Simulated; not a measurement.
# Into the barrier: NbB₂/AlN/Cd

The density of states of NbB₂/AlN/Cd, layer by layer along the current (PBE). Dotted lines bound the barrier, the dashed one is the Fermi level; the scale's end colour stands for higher values too. The parts are NbB2 AlB2 (0001), AlN wurtzite (0001) and Cd hcp (0001). To fit on one net, parts of the stack are strained in the plane by up to 3.0 %. The stack stands between vacuum, so its outermost layers are free surfaces. The barrier is polar; its N face lies on the left electrode.

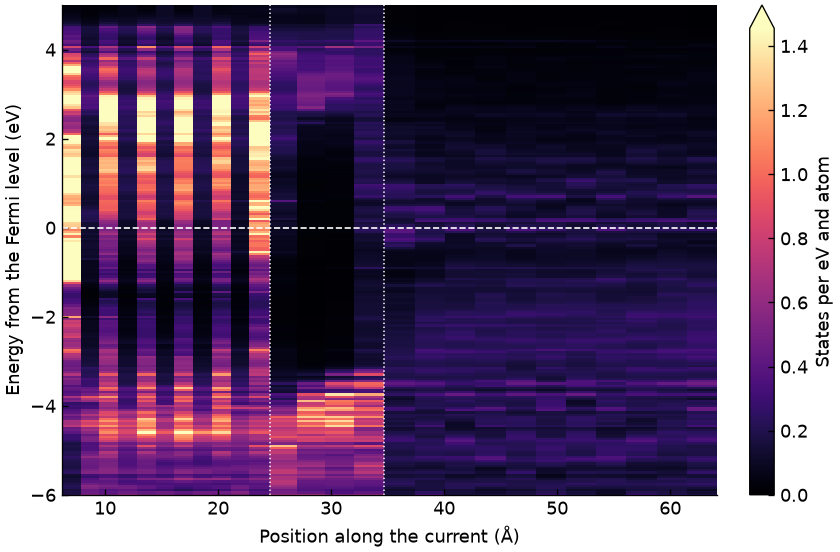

Within 0.15 eV of the Fermi level the layers inside the left electrode have 0.091 to 0.13 (B) and about 0.57 (Nb) states per eV and atom and those inside the right one 0.15 to 0.25; the barrier's first layer has 0.11 (Al/N), its last one 0.20 (Al/N), and those between them about 0.018. States of a metal reach a little way into an insulator beside it; here few of them are left in the middle.

Values given without a source come from calculations.

Measured cost: 3.1 min on 4 threads of Arm Neoverse V2, shared host (SCF, transmission and DOS, PBE, Nb6Al4Cd11B10N4, 35 atoms, k-mesh 12×12×1, cutoff 420 eV).
